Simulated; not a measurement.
# PbSe2: how the settings move a single-point run

How sensitive is a single-point run of PbSe2 to its settings? A reference run comes first, then four runs with altered input. The cell is built on a prototype (CdCl2 type) and needn't be the phase found in nature.

Program: an electronic-structure code. Level of theory: reference: DFT, HSE06, plane waves, PAW. These are calculated values, not measurements.

2 further runs of the same task are left out: 2 that didn't finish.

### Step 1. The starting structure

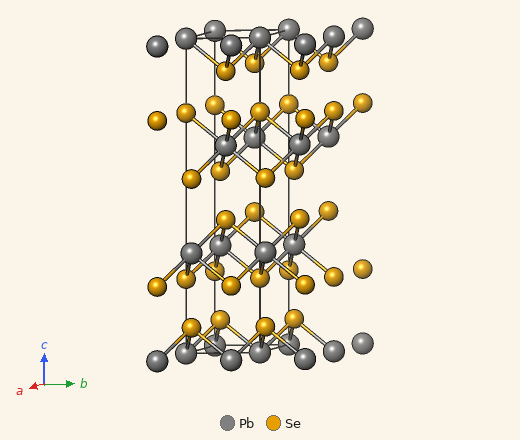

The starting structure, seen slightly off an axis (lead grey, selenium amber). 2×2×1 cells are drawn. Atoms on the faces are drawn again on the opposite ones. The cell drawn here is the conventional one.

Coordinates:

```xyz
3
Lattice="2.0150 1.1634 5.7137 -2.0150 1.1634 5.7137 0.0000 -2.3268 5.7137" Properties=species:S:1:pos:R:3 pbc="T T T"
Pb    0.0000    0.0000    0.0000
Se    0.0000    0.0000    4.0500
Se    0.0000    0.0000   13.0911
```

### Step 2. Baseline

input.yaml reads:

```yaml
crystal:
  lattice:
    - [2.0150468078, 1.1633878169, 5.7137171036]
    - [-2.0150468078, 1.1633878169, 5.7137171036]
    - [0.0, -2.3267756338, 5.7137171036]
  atoms:
    - { symbol: Pb, position: [0.0, 0.0, 0.0] }
    - { symbol: Se, position: [0.2362761235, 0.2362761235, 0.2362761235] }
    - { symbol: Se, position: [0.7637238765, 0.7637238765, 0.7637238765] }
kpoints:
  mp_grid: { grid: [4, 4, 4] }
hamiltonian:
  xc: hse06
scf:
  occupations: { method: fermi_dirac, width: 0.02 }
  n_extra_bands: 4
output:
  forces: true
  stress: true
  eigenvalues: true
  write_density: true
  write_potential: true
  elf: true
  volumetric_format: npy
```

Command:

```sh
> dft run input.yaml --threads 4 --pin off --max-ram 3686MiB --backend cpu --events-out ev --progress --plain --runs-dir out
```

The log of the run (excerpt; [...] marks lines left out):

```text
Warning: output.stress: scf.convergence.dr2_threshold = 1e-7 eV (the SCF's general default) is looser than the 3e-10 eV advised for a printed stress (1e-10 eV for each atom of the cell: 3). What an SCF threshold leaves in a stress goes as its square root, and in the free energy as the [...]
Warning: output.stress: scf.exx.energy_threshold = 1e-6 eV is looser than the 3e-8 eV advised for a stress under a hybrid functional (1e-8 eV for each atom of the cell: 3). Every SCF of the exchange loop can meet its threshold on dr2 while the loop round them stops early: no threshold on [...]
Warning: RAYON_NUM_THREADS=4 ignored (pool sized by the plan → 4); use --threads N
[...]
scf.n_extra_bands = 4 over 23 filled bands (N_el = 46.0): the run solves 27 bands
[...]
Pseudopotentials: kind: paw
Pseudopotential: Pb, paw, valence charge 14, recommended cutoff 420 eV (normal), Pb.paw
Pseudopotential: Se, paw, valence charge 16, recommended cutoff 420 eV (normal), Se.paw
Functional definition: HSE06
[...]
Crystal: 3 atoms, lattice volume = 80.367 Å³
Basis set: ecut = 420 eV, 1585 PW (Γ), FFT grids on a1−a2, a2, −a2+a3, exchange–correlation on 54×90×54 points (8 copies of the dense FFT grid, shifted against one another)
Bands: 27, of which v1, the nominal top of the filled ones, is band 23 counted from 1 (22 counted from 0)
Symmetry: 12 space group operations
Space group: R-3m (ITA 166), of the structure as read, at distance tolerance 4.3e-5 Å
k-points: 13 of 64
[...]
SCF iter   1: F=—  HF=-22844.610765 eV  |F-HF|=—  |Δ(HF+E_count)|=         —  Δρ=2.41e-3  dr2=4.28e-3  ethr=1.77e-3  ⟨swp⟩=6.6  Hψ=1322  notcnv=0
[...]
Frozen-core exchange: fock
[...]
SCF 2 stopped early in 6 iterations: F = -22850.962360 eV  dr2 = 1.45e-6
[...]
hybrid outer 1: dexx = +2.501e-2 eV, tail = 2.65e-4 eV
[...]
Frozen-core exchange: fock
[...]
hybrid outer 2: dexx = +9.065e-7 eV, tail = 5.21e-8 eV, Δε = 1.64e-3 eV (about 6.22e-5 eV left of the loop's levels), ΔF = 2.18e-2 eV/Å (tail 3.77e-3)
[...]
Frozen-core exchange: fock
[...]
SCF iter   2: F=-22850.962763 eV  HF=-22850.962763 eV  |F-HF|=2.73e-10  |Δ(HF+E_count)|=  1.46e-11  Δρ=1.11e-6  dr2=7.11e-10  ethr=5.12e-12  ⟨swp⟩=4.1  Hψ=1099  notcnv=0
[...]
hybrid outer 3: dexx = +9.653e-10 eV, tail = 1.73e-9 eV, Δε = 1.52e-4 eV (about 5.29e-5 eV left of the loop's levels), ΔF = 5.16e-4 eV/Å (tail 2.12e-4)
hybrid SCF converged: 3 outer / 13 inner (+7 warm-up), last move |dexx| = 9.65e-10 eV, tail = 1.73e-9 eV
Stability not checked: this state was not tested for a lower state beside it, because the functional holds exact exchange (a hybrid, or Hartree-Fock), whose exchange loop this test does not read (fock_operator; see scf.lower_state_search)
Free energy (F): -22850.962763 eV
Frozen-core exchange: fock
[...]
E sigma→0 (E₀):  -22850.961005 eV
Entropy (-TS):   -0.003517 eV (-1.172 meV/atom)
Fermi energy:    8.308010 eV
[...]
--- Forces (eV/Å), atoms counted from 1 ---
  atom   1  Pb     0.00000000    -0.00000000     0.00000000
  atom   2  Se     0.00000000    -0.00000000     0.29082001
  atom   3  Se     0.00000000     0.00000000    -0.29082001
[...]
--- Stress (GPa, compression-positive) ---
        0.080019       0.000000       0.000000
        0.000000       0.080019      -0.000000
        0.000000      -0.000000      -0.866471
  P = ⅓ Tr σ = -0.2355 GPa (-2.355 kbar)
--- Band table (eV; the first three rows and the last of 13) ---
  k-point 0: bands = ["-42.9636", "-42.9636", "-42.9630", "-42.9624", "-42.9622", "-42.9622", "-42.9557", "-42.9557", "-42.9551", "-42.9551", "-10.3871", "-10.3871", "-10.3230", "-10.2924", "-10.2924", "-7.1507", "-4.9503", "0.1250", "7.0488", "7.0488", "7.2498", "7.2498", "7.6790", [...]
[...]
```

Run time: 15 s. Hardware: 4 threads of Arm Neoverse V2, shared host; peak memory 1.4 GiB.

### Step 3. Changing settings: exchange pbe, correlation pbe, coeff 0.3, omega 0.1

input.yaml, as its differences from that of step 2:

```diff
@@ -12,3 +12,3 @@
 hamiltonian:
-  xc: hse06
+  xc: { exchange: pbe, correlation: pbe, exx: { coeff: 0.3, omega: 0.1 } }
 scf:
@@ -20,5 +20 @@
   eigenvalues: true
-  write_density: true
-  write_potential: true
-  elf: true
-  volumetric_format: npy
```

Command:

```sh
> dft run input.yaml --threads 4 --pin off --max-ram 3686MiB --backend cpu --events-out ev --progress --plain --runs-dir out
```

The log of the run (excerpt; [...] marks lines left out):

```text
Warning: output.stress: scf.convergence.dr2_threshold = 1e-7 eV (the SCF's general default) is looser than the 3e-10 eV advised for a printed stress (1e-10 eV for each atom of the cell: 3). What an SCF threshold leaves in a stress goes as its square root, and in the free energy as the [...]
Warning: output.stress: scf.exx.energy_threshold = 1e-6 eV is looser than the 3e-8 eV advised for a stress under a hybrid functional (1e-8 eV for each atom of the cell: 3). Every SCF of the exchange loop can meet its threshold on dr2 while the loop round them stops early: no threshold on [...]
Warning: RAYON_NUM_THREADS=4 ignored (pool sized by the plan → 4); use --threads N
[...]
scf.n_extra_bands = 4 over 23 filled bands (N_el = 46.0): the run solves 27 bands
[...]
[... 3 set-up lines as earlier in the session ...]
Functional definition: unnamed
[...]
Crystal: 3 atoms, lattice volume = 80.367 Å³
[...]
Frozen-core exchange: fock
[...]
SCF iter   2: F=-22852.249912 eV  HF=-22852.249912 eV  |F-HF|=3.49e-10  |Δ(HF+E_count)|=   2.24e-9  Δρ=7.48e-7  dr2=5.07e-10  ethr=1.62e-12  ⟨swp⟩=4.7  Hψ=1157  notcnv=0
[...]
hybrid outer 4: dexx = +9.207e-10 eV, tail = 1.17e-9 eV, Δε = 1.02e-4 eV (about 2.99e-5 eV left of the loop's levels), ΔF = 6.71e-4 eV/Å (tail 2.67e-4)
hybrid SCF converged: 4 outer / 25 inner (+7 warm-up), last move |dexx| = 9.21e-10 eV, tail = 1.17e-9 eV
Stability not checked: this state was not tested for a lower state beside it, because the functional holds exact exchange (a hybrid, or Hartree-Fock), whose exchange loop this test does not read (fock_operator; see scf.lower_state_search)
Free energy (F): -22852.249912 eV
Frozen-core exchange: fock
[...]
E sigma→0 (E₀):  -22852.248681 eV
Entropy (-TS):   -0.002461 eV (-0.820 meV/atom)
Fermi energy:    8.154344 eV
[...]
--- Forces (eV/Å), atoms counted from 1 ---
  atom   1  Pb     0.00000000     0.00000000     0.00000000
  atom   2  Se     0.00000000    -0.00000000     0.46734759
  atom   3  Se     0.00000000     0.00000000    -0.46734759
[...]
--- Stress (GPa, compression-positive) ---
       -0.949579       0.000000       0.000000
        0.000000      -0.949579      -0.000000
        0.000000      -0.000000      -1.659204
  P = ⅓ Tr σ = -1.1861 GPa (-11.861 kbar)
--- Band table (eV; the first three rows and the last of 13) ---
[... band rows left out ...]
[...]
```

It took 17 s on 4 threads of Arm Neoverse V2, shared host; peak memory 1.4 GiB.

A change of functional puts the total energy on another scale; the pressure goes from -0.2 to -1.2 GPa and the largest force goes from 0.29 to 0.47 eV/Å. At this fixed cell a lower pressure means that this functional prefers a smaller volume than the reference.

### Step 4. Changing settings: singularity regularized

input.yaml, as its differences from that of step 2:

```diff
@@ -16,2 +16,3 @@
   n_extra_bands: 4
+  exx: { singularity: regularized }
 output:
@@ -20,5 +21 @@
   eigenvalues: true
-  write_density: true
-  write_potential: true
-  elf: true
-  volumetric_format: npy
```

Command:

```sh
> dft run input.yaml --threads 4 --pin off --max-ram 3686MiB --backend cpu --events-out ev --progress --plain --runs-dir out
```

The log of the run (excerpt; [...] marks lines left out):

```text
Warning: output.stress: scf.convergence.dr2_threshold = 1e-7 eV (the SCF's general default) is looser than the 3e-10 eV advised for a printed stress (1e-10 eV for each atom of the cell: 3). What an SCF threshold leaves in a stress goes as its square root, and in the free energy as the [...]
Warning: output.stress: scf.exx.energy_threshold = 1e-6 eV is looser than the 3e-8 eV advised for a stress under a hybrid functional (1e-8 eV for each atom of the cell: 3). Every SCF of the exchange loop can meet its threshold on dr2 while the loop round them stops early: no threshold on [...]
Warning: RAYON_NUM_THREADS=4 ignored (pool sized by the plan → 4); use --threads N
[...]
scf.n_extra_bands = 4 over 23 filled bands (N_el = 46.0): the run solves 27 bands
[...]
[... 4 set-up lines as earlier in the session ...]
[...]
Crystal: 3 atoms, lattice volume = 80.367 Å³
[...]
Frozen-core exchange: fock
[...]
SCF iter   2: F=-22850.962575 eV  HF=-22850.962575 eV  |F-HF|=2.04e-10  |Δ(HF+E_count)|=  1.78e-10  Δρ=1.12e-6  dr2=6.35e-10  ethr=4.74e-12  ⟨swp⟩=4.0  Hψ=1108  notcnv=0
[...]
hybrid outer 3: dexx = +9.488e-10 eV, tail = 1.59e-9 eV, Δε = 1.45e-4 eV (about 4.83e-5 eV left of the loop's levels), ΔF = 5.01e-4 eV/Å (tail 2.00e-4)
hybrid SCF converged: 3 outer / 13 inner (+7 warm-up), last move |dexx| = 9.49e-10 eV, tail = 1.59e-9 eV
Stability not checked: this state was not tested for a lower state beside it, because the functional holds exact exchange (a hybrid, or Hartree-Fock), whose exchange loop this test does not read (fock_operator; see scf.lower_state_search)
Free energy (F): -22850.962575 eV
Frozen-core exchange: fock
[...]
E sigma→0 (E₀):  -22850.960819 eV
Entropy (-TS):   -0.003512 eV (-1.171 meV/atom)
Fermi energy:    8.308071 eV
[...]
--- Forces (eV/Å), atoms counted from 1 ---
  atom   1  Pb     0.00000000     0.00000000     0.00000000
  atom   2  Se     0.00000000    -0.00000000     0.29079943
  atom   3  Se     0.00000000     0.00000000    -0.29079943
[...]
--- Stress (GPa, compression-positive) ---
        0.076520       0.000000       0.000000
        0.000000       0.076520      -0.000000
       -0.000000      -0.000000      -0.866638
  P = ⅓ Tr σ = -0.2379 GPa (-2.379 kbar)
--- Band table (eV; the first three rows and the last of 13) ---
[... band rows left out ...]
[...]
```

Run time: 14 s. Hardware: 4 threads of Arm Neoverse V2, shared host; peak memory 1.4 GiB.

The run with the changed singularity converges; its total energy is not set against the reference here.

### Step 5. Variant: exchange pbe, correlation pbe, coeff 0.05, omega 0.1

input.yaml, as its differences from that of step 2:

```diff
@@ -12,3 +12,3 @@
 hamiltonian:
-  xc: hse06
+  xc: { exchange: pbe, correlation: pbe, exx: { coeff: 0.05, omega: 0.1 } }
 scf:
@@ -20,5 +20 @@
   eigenvalues: true
-  write_density: true
-  write_potential: true
-  elf: true
-  volumetric_format: npy
```

Command:

```sh
> dft run input.yaml --threads 4 --pin off --max-ram 3686MiB --backend cpu --events-out ev --progress --plain --runs-dir out
```

The log of the run (excerpt; [...] marks lines left out):

```text
Warning: output.stress: scf.convergence.dr2_threshold = 1e-7 eV (the SCF's general default) is looser than the 3e-10 eV advised for a printed stress (1e-10 eV for each atom of the cell: 3). What an SCF threshold leaves in a stress goes as its square root, and in the free energy as the [...]
Warning: output.stress: scf.exx.energy_threshold = 1e-6 eV is looser than the 3e-8 eV advised for a stress under a hybrid functional (1e-8 eV for each atom of the cell: 3). Every SCF of the exchange loop can meet its threshold on dr2 while the loop round them stops early: no threshold on [...]
Warning: RAYON_NUM_THREADS=4 ignored (pool sized by the plan → 4); use --threads N
[...]
scf.n_extra_bands = 4 over 23 filled bands (N_el = 46.0): the run solves 27 bands
[...]
[... 4 set-up lines as earlier in the session ...]
[...]
Crystal: 3 atoms, lattice volume = 80.367 Å³
[...]
Frozen-core exchange: fock
[...]
SCF iter   4: F=-22845.854614 eV  HF=-22845.854614 eV  |F-HF|=8.37e-11  |Δ(HF+E_count)|=   2.32e-9  Δρ=2.87e-7  dr2=1.29e-10  ethr=1.00e-12  ⟨swp⟩=3.9  Hψ=817  notcnv=0
[...]
hybrid outer 2: dexx = +2.568e-9 eV, tail = 2.83e-10 eV, Δε = 1.87e-4 eV (about 7.95e-6 eV left of the loop's levels), ΔF = 1.53e-3 eV/Å (tail 1.54e-4)
hybrid SCF converged: 2 outer / 10 inner (+8 warm-up), last move |dexx| = 2.57e-9 eV, tail = 2.83e-10 eV
Stability not checked: this state was not tested for a lower state beside it, because the functional holds exact exchange (a hybrid, or Hartree-Fock), whose exchange loop this test does not read (fock_operator; see scf.lower_state_search)
Free energy (F): -22845.854614 eV
Frozen-core exchange: fock
[...]
E sigma→0 (E₀):  -22845.853381 eV
Entropy (-TS):   -0.002465 eV (-0.822 meV/atom)
Fermi energy:    8.457786 eV
[...]
--- Forces (eV/Å), atoms counted from 1 ---
  atom   1  Pb     0.00000000     0.00000000    -0.00000000
  atom   2  Se    -0.00000000    -0.00000000    -0.09094433
  atom   3  Se    -0.00000000     0.00000000     0.09094433
[...]
--- Stress (GPa, compression-positive) ---
        2.569544       0.000000      -0.000000
        0.000000       2.569544      -0.000000
       -0.000000      -0.000000       0.983031
  P = ⅓ Tr σ = 2.0407 GPa (20.407 kbar)
--- Band table (eV; the first three rows and the last of 13) ---
[... band rows left out ...]
[...]
```

It took 12 s on 4 threads of Arm Neoverse V2, shared host; peak memory 1.3 GiB.

A change of functional puts the total energy on another scale; the pressure goes from -0.2 to 2.0 GPa and the largest force goes from 0.29 to 0.09 eV/Å. At this fixed cell a higher pressure means that this functional prefers a larger volume than the reference.

### Step 6. Changing settings: mp_grid.shift [0, 0, 0.5]

input.yaml, as its differences from that of step 2:

```diff
@@ -10,3 +10,3 @@
 kpoints:
-  mp_grid: { grid: [4, 4, 4] }
+  mp_grid: { grid: [4, 4, 4], shift: [0, 0, 0.5] }
 hamiltonian:
@@ -20,5 +20 @@
   eigenvalues: true
-  write_density: true
-  write_potential: true
-  elf: true
-  volumetric_format: npy
```

Command:

```sh
> dft run input.yaml --threads 4 --pin off --max-ram 3686MiB --backend cpu --events-out ev --progress --plain --runs-dir out
```

The log of the run (excerpt; [...] marks lines left out):

```text
Warning: crystal.symmetry: narrowed to the stabiliser of the k-point mesh — unitary ops 12 → 4; excluded 8 operations that carry a point of the 4×4×4 mesh (shift [0, 0, 0.5]) off the mesh (the run samples exactly the mesh kpoints.mp_grid names, as under crystal.symmetry.detect: false, and [...]
Warning: output.stress: scf.convergence.dr2_threshold = 1e-7 eV (the SCF's general default) is looser than the 3e-10 eV advised for a printed stress (1e-10 eV for each atom of the cell: 3). What an SCF threshold leaves in a stress goes as its square root, and in the free energy as the [...]
Warning: output.stress: scf.exx.energy_threshold = 1e-6 eV is looser than the 3e-8 eV advised for a stress under a hybrid functional (1e-8 eV for each atom of the cell: 3). Every SCF of the exchange loop can meet its threshold on dr2 while the loop round them stops early: no threshold on [...]
Warning: RAYON_NUM_THREADS=4 ignored (pool sized by the plan → 4); use --threads N
[...]
scf.n_extra_bands = 4 over 23 filled bands (N_el = 46.0): the run solves 27 bands
[...]
[... 4 set-up lines as earlier in the session ...]
[...]
hybrid outer 2: dexx = +6.615e-7 eV, tail = 3.88e-8 eV, Δε = 2.93e-3 eV (about 1.09e-4 eV left of the loop's levels), ΔF = 1.55e-2 eV/Å (tail 2.63e-3)
[...]
Frozen-core exchange: fock
[...]
SCF iter   3: F=-22851.003425 eV  HF=-22851.003425 eV  |F-HF|=1.38e-10  |Δ(HF+E_count)|=  1.82e-10  Δρ=7.06e-7  dr2=3.11e-10  ethr=3.09e-12  ⟨swp⟩=3.2  Hψ=1131  notcnv=0  defer=2
[...]
hybrid outer 3: dexx = +4.020e-9 eV, tail = 7.98e-10 eV, Δε = 1.27e-4 eV (about 3.83e-5 eV left of the loop's levels), ΔF = 1.50e-4 eV/Å (tail 1.90e-4)
hybrid SCF converged: 3 outer / 14 inner (+8 warm-up), last move |dexx| = 4.02e-9 eV, tail = 7.98e-10 eV
Stability not checked: this state was not tested for a lower state beside it, because the functional holds exact exchange (a hybrid, or Hartree-Fock), whose exchange loop this test does not read (fock_operator; see scf.lower_state_search)
Free energy (F): -22851.003425 eV
Frozen-core exchange: fock
[...]
E sigma→0 (E₀):  -22851.001626 eV
Entropy (-TS):   -0.003599 eV (-1.200 meV/atom)
Fermi energy:    8.109011 eV
[...]
--- Forces (eV/Å), atoms counted from 1 ---
  atom   1  Pb     0.00000000     0.00000000     0.00000000
  atom   2  Se     0.00000000     0.05987497     0.14458129
  atom   3  Se     0.00000000    -0.05987497    -0.14458129
[...]
--- Stress (GPa, compression-positive) ---
        0.741852       0.000000       0.000000
        0.000000      -1.532123      -0.768463
        0.000000      -0.768463      -0.101651
  P = ⅓ Tr σ = -0.2973 GPa (-2.973 kbar)
--- Band table (eV; the first three rows and the last of 20) ---
[... band rows left out ...]
[...]
```

Run time: 19 s. Hardware: 4 threads of Arm Neoverse V2, shared host; peak memory 1.5 GiB.

Changing the k-point mesh moves the energy by -13.6 meV/atom, and the largest force goes from 0.29 to 0.16 eV/Å. The energy is not variational in the mesh, so the sign tells nothing.

### Step 7. Side by side

| run | ending | energy change | pressure (GPa) | gap (eV) | force (eV/Å) | cycles | time |
| --- | --- | --- | --- | --- | --- | --- | --- |
| reference | converged | 0 | -0.2 | 0.00 | 0.29 | 20 | 15 s |
| 1: exchange pbe, correlation pbe, coeff 0.3, omega 0.1 | converged | not comparable | -1.2 | 0.00 | 0.47 | 32 | 17 s |
| 2: singularity regularized | converged | - | -0.2 | 0.00 | 0.29 | 20 | 14 s |
| 3: exchange pbe, correlation pbe, coeff 0.05, omega 0.1 | converged | not comparable | 2.0 | 0.00 | 0.09 | 18 | 12 s |
| 4: mp_grid.shift [0, 0, 0.5] | converged | -13.6 meV/atom | -0.3 | 0.00 | 0.16 | 22 | 19 s |

Times don't compare one to one where runs were asked for different outputs or read a saved state (see the inputs); cycles may leave out searches for a lower state.

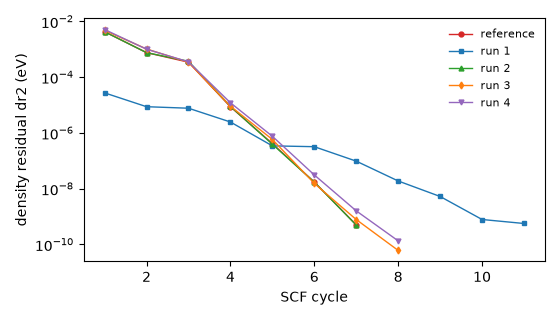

Residual by cycle in the longest SCF loop of each run; runs are numbered as in the table.

What this shows: «mp_grid.shift [0, 0, 0.5]» moves the energy by -13.6 meV/atom.
